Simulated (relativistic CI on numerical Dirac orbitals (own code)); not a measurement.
Zr³⁺: relativistic CI calculation

System: Zr³⁺.
Method: Dirac-Coulomb-Breit CI, KLI orbitals optimised for each configuration, model QED (radiative potential, 1s self-energy scaled to tabulated hydrogen-like ionisation energies), valence Slater integrals scaled by 0.7, one configuration in a parametric crystal field (relativistic CI on numerical Dirac orbitals, in-house).

### Input file
```
atom Zr  Z=40  charge=3  electrons=37
nucleus A=90  rms_radius_fm=4.2694
hamiltonian dirac-coulomb  breit=on  qed=on  c_scale=1
orbitals kli  potential=per-configuration
slater_scale 0.7
correlation none
mixing on
configurations
  [Kr] 4d
end
crystal_field Oh 10Dq=13750
```

Hardware: 1 CPU thread, shared host.

The program writes its results to a structured record and prints no log; tables and figures of this report are taken from that record.

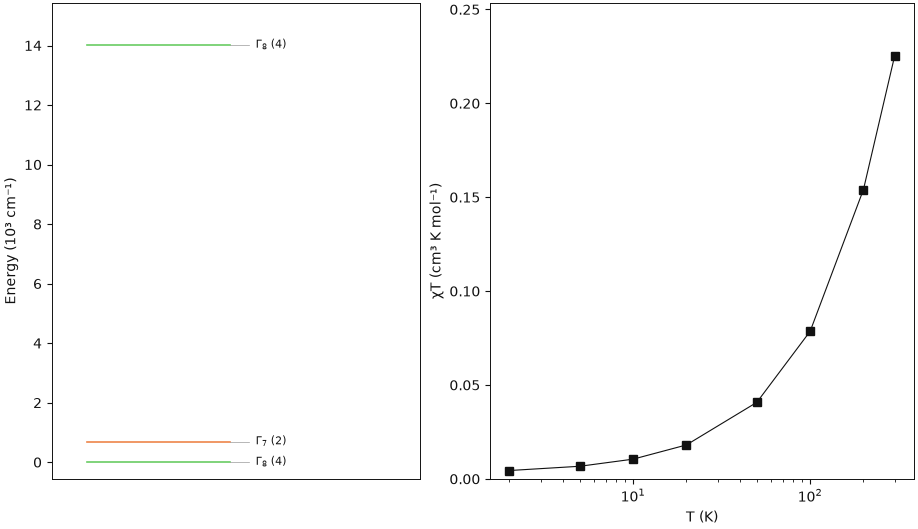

*Zr³⁺ (4d) in a field of Oh symmetry with 10Dq = 13,750 cm⁻¹. Labels give the double-group representation and, in brackets, the degeneracy; the lowest 3 of 3 levels are drawn. One open-shell configuration in a parametric field without covalency; powder susceptibility by Van Vleck's formula.*

The ground level is Γ₈, a quartet, with total spin S = 0.50 (from expectation values). The next level lies at 689 cm⁻¹ (Γ₇). The field lowers the ground state by 5,080 cm⁻¹ against the free ion. χT is close to 0 cm³ K mol⁻¹ at 2 K, 0.0408 at 50 K and 0.225 at 300 K, an effective moment of 1.34 μB at room temperature.

### Results in brief

| quantity | value |
| --- | --- |
| outcome | converged |
| levels computed | 3 |
